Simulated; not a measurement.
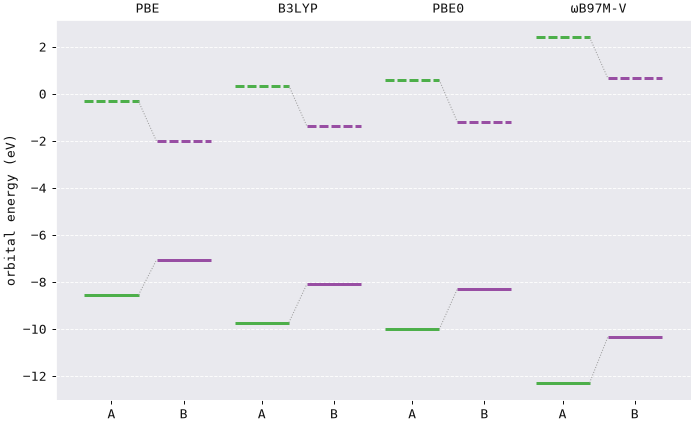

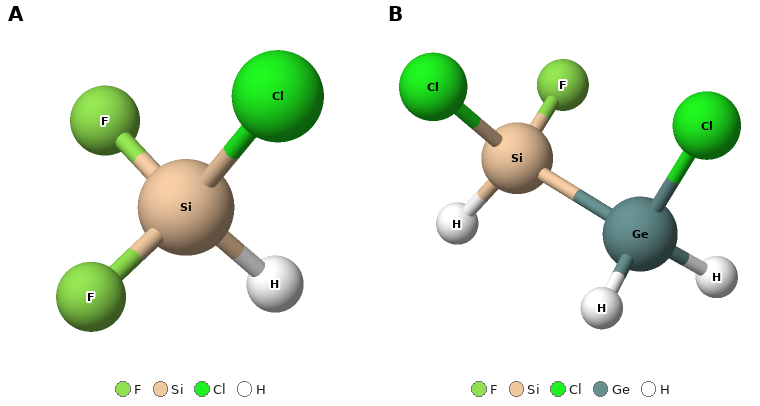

One change: A, SiHClF₂ (SMILES F[SiH](F)Cl), becomes B, GeSiH₃Cl₂F (SMILES F[Si@H](Cl)[GeH2][Cl]). F on Si is replaced by GeH₂Cl (bound through Ge). HOMO (solid) and LUMO (dashed) computed in def2-TZVPP at PBE0-D4/def2-TZVP geometries, both minima by their frequencies, gas phase. Empty levels above zero depend strongly on the basis.

**What does the change do to HOMO and LUMO?**

PBE: the HOMO rises by 1.49 eV, the LUMO falls by 1.70 eV, and the separation goes from 8.23 to 5.04 eV. B3LYP: the HOMO rises by 1.64 eV, the LUMO falls by 1.73 eV, and the separation goes from 10.07 to 6.71 eV. PBE0: the HOMO rises by 1.71 eV, the LUMO falls by 1.78 eV, and the separation goes from 10.60 to 7.11 eV. ωB97M-V: the HOMO rises by 1.93 eV, the LUMO falls by 1.72 eV, and the separation goes from 14.68 to 11.03 eV.

**Do the functionals agree on the effect?**

They agree on the direction for both levels; the HOMO shift lies between 1.49 and 1.93 eV and the LUMO shift between −1.78 and −1.70 eV, while the separations themselves differ by up to 6.5 eV between functionals.

Caveats: one conformer of each flexible molecule.
